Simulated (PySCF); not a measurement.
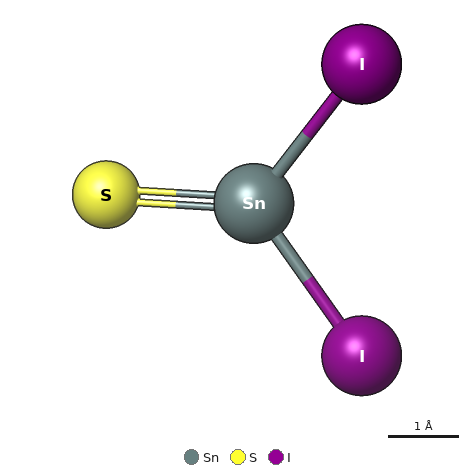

Ball-and-stick drawing of a structure. Double and triple bonds are drawn as two and three sticks.

The computed structure is the end point of a PBE0/def2-SVP with core potentials optimisation.

> Which formula does it have?

SnSI₂, 4 atoms: 1 tin, 1 sulfur and 2 iodine.

> Write the SMILES.

[S]=[Sn]([I])[I]

The parts below concern this one geometry. Atoms keep their numbers from picture to picture.

**Geometry**

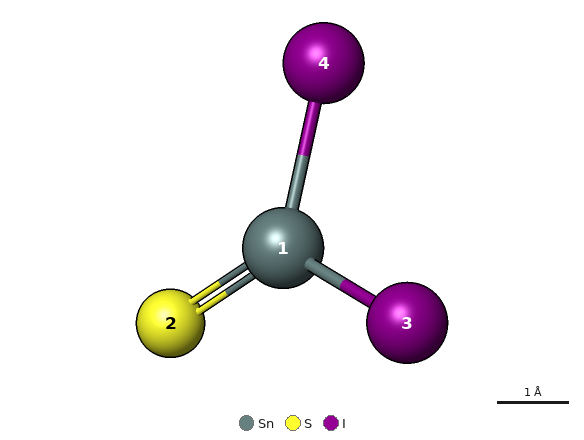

What are the angles S2–Sn1–I3, I3–Sn1–I4?

```
    angle  degrees
S2–Sn1–I3    127.2
I3–Sn1–I4    105.5
```

**Dipole moment**

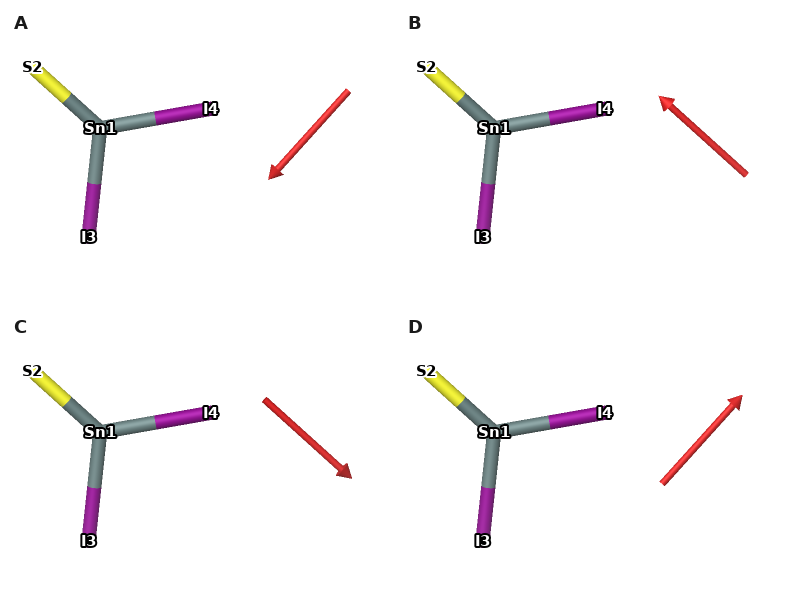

The same molecule four times, each with an arrow. Properties computed with RKS-based PBE0, Sn def2-SVP with ECP28, S def2-SVP, I def2-SVP with ECP28; scalar-relativistic core potentials; density fitting (PySCF 2.14.0).

> Which arrow points along the dipole moment, from the negative to the positive end?

C. The dipole moment is 2.16 D; it points from the side of S2 to the side of I3, I4 (the outermost atoms at the two ends).

**Vibrations**

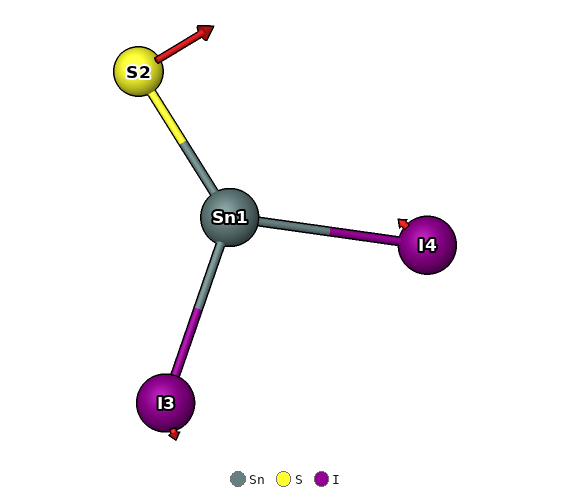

The arrows show one normal mode. Harmonic vibrations computed with RKS-based PBE0, Sn def2-SVP with ECP28, S def2-SVP, I def2-SVP with ECP28; scalar-relativistic core potentials; density fitting (PySCF 2.14.0) at a stationary point of the same level.

> What kind of motion is it?

Mostly I–Sn–S bending.

> At what wavenumber does it lie?

88 cm⁻¹, infrared intensity 7.0 km/mol; it is mode 3 of 6 counted from the lowest.

**Charges**

The questions are on Mulliken charges. Properties computed with RKS-based PBE0, Sn def2-SVP with ECP28, S def2-SVP, I def2-SVP with ECP28; scalar-relativistic core potentials; density fitting (PySCF 2.14.0).

Give the Mulliken charges atom by atom.

| atom | value (e) |
| --- | --- |
| Sn1 | 0.52 |
| S2 | −0.26 |
| I3 | −0.13 |
| I4 | −0.13 |

**Thermal motion**

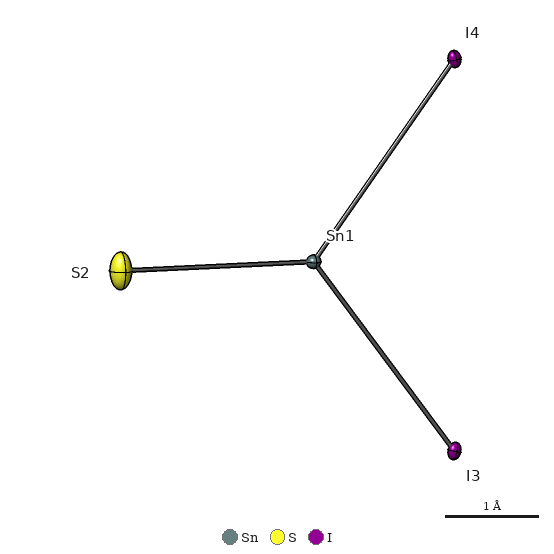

Displacement ellipsoids at the 50 % level, enlarged 2 times, from the internal vibrations of the free molecule (harmonic, no overall translation or rotation; no half-axis is drawn under 0.075 Å). Vibrations computed with RKS-based PBE0, Sn def2-SVP with ECP28, S def2-SVP, I def2-SVP with ECP28; scalar-relativistic core potentials; density fitting (PySCF 2.14.0). Temperature: 0 K (zero-point motion alone).

> Which atom has the largest mean-square displacement?

S2, with U_eq = 0.0028 Å².

Give the displacement parameters, one line for each set of equivalent atoms.

```csv
atom,U_eq (Å²),rms amplitudes (Å)
Sn1,0.00073,"0.022, 0.027, 0.031"
S2,0.0028,"0.040, 0.049, 0.067"
"I3, I4",0.00048,"0.008, 0.020, 0.031"
```

Mulliken values depend strongly on the basis set and can even reverse the polarity of a bond.

The PySCF run behind this (4 atoms in its input) took 79 s (wall time) on 2 threads of Arm Neoverse V1. The host was shared with other jobs, which can slow a run.
